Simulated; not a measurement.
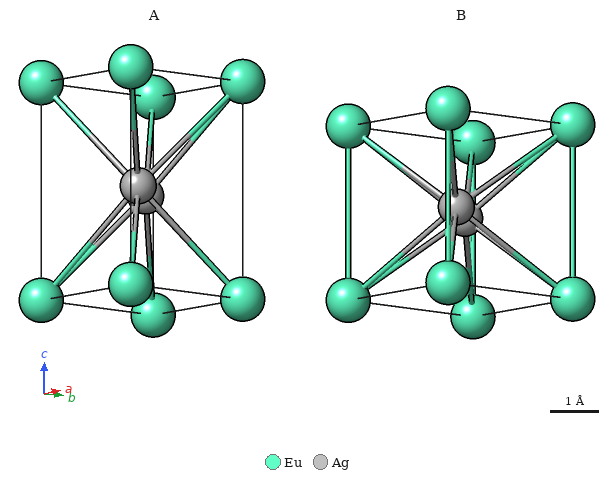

Two geometries of a crystal of EuAg2 (built on the AlB2 type), drawn at one scale. One is the start of a relaxation, the other its converged end. The picture is a ball-and-stick view of the cell of the calculation, seen from a free direction.

Computed with DFT PBEsol, scalar-relativistic, plane waves, PAW. Set-up: plane-wave cutoff 420 eV; k-point mesh 8 × 8 × 8; occupations gaussian; smearing width 0.05 eV; collinear spin; cell and atoms relaxed; force threshold 0.01 eV/Å; at most 60 steps.

> Which one is relaxed?

Structure B is the relaxed one. The energy falls by 282 meV per atom in 8 accepted moves (10 points after the start). All forces vanish by symmetry, so only the cell relaxes. Pressure: 9.59 GPa at the start and 0.02 GPa at the end. At 2 points the geometry stayed and the basis and grid were re-selected for the new cell (energy shift of 1.6 meV per atom at most each time). The atoms keep their places relative to the cell (all moves are under 0.005 Å). The drawn cell changes as follows: a = b 4.222 → 4.705 Å (+11.4 %), c 4.571 → 3.657 Å (−20.0 %); the volume changes by −0.6 %. Near-neighbour distances that change, for instance: Eu–Eu 4.571 → 3.657 Å, Ag–Ag 2.437 → 2.716 Å, Ag–Eu 3.341 → 3.274 Å. The space group stays P6/mmm (No. 191). The run took roughly 7 core-minutes on a shared host.

Limits of the set-up: 4f states are treated without a Hubbard U.
